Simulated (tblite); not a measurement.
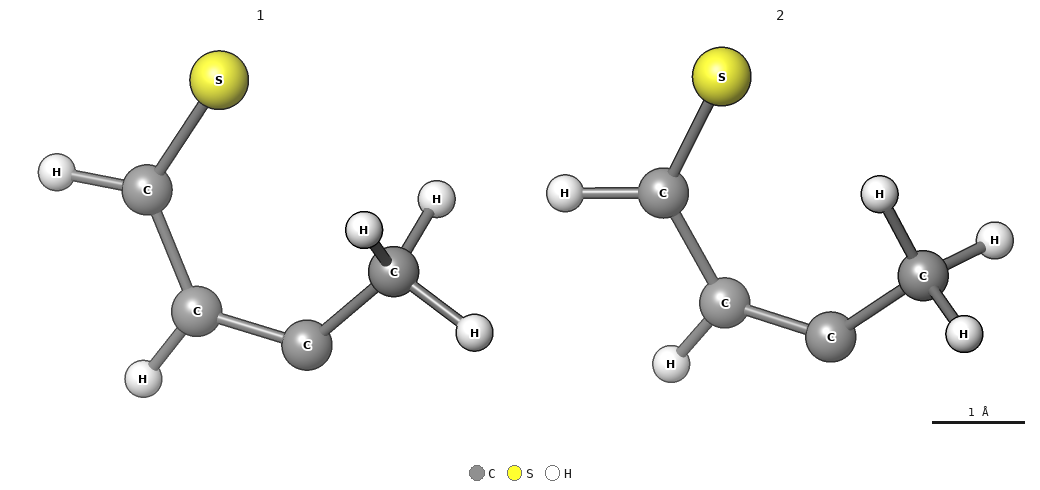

Two geometries of C4H5S (multiplicity 2), drawn at one scale. One is the start of a relaxation, the other its converged end. A ball-and-stick model, seen at a tilt.

These are results of tblite, GFN2-xTB geometry optimisation, gas phase, not measurements. 

Which of the two is the end point?

Answer. Structure 2 is the relaxed one. The largest move after the best rigid fit is that of an H atom, 0.64 Å. Largest moves by element: H 0.64 Å, S 0.23 Å, C 0.19 Å. Among the contacts that change: C–H 1.141 → 1.089 Å, C–H 1.122 → 1.090 Å, C–H 1.088 → 1.119 Å, C–C 1.449 → 1.432 Å. Bond angles that change, for instance: C–C–H 118.6° → 107.5°, C–C–C 127.4° → 134.0°, H–C–H 103.0° → 109.2°. Groups turn about C–C by about 30°. After 59 geometry steps the energy has fallen by 0.250 eV.

Time and hardware: the GFN2-xTB geometry optimisation behind this (10 atoms in its input) needed 0.24 s of wall time on one thread of Arm Neoverse V1, with a peak memory of 0.16 GiB. The host was shared with other jobs.
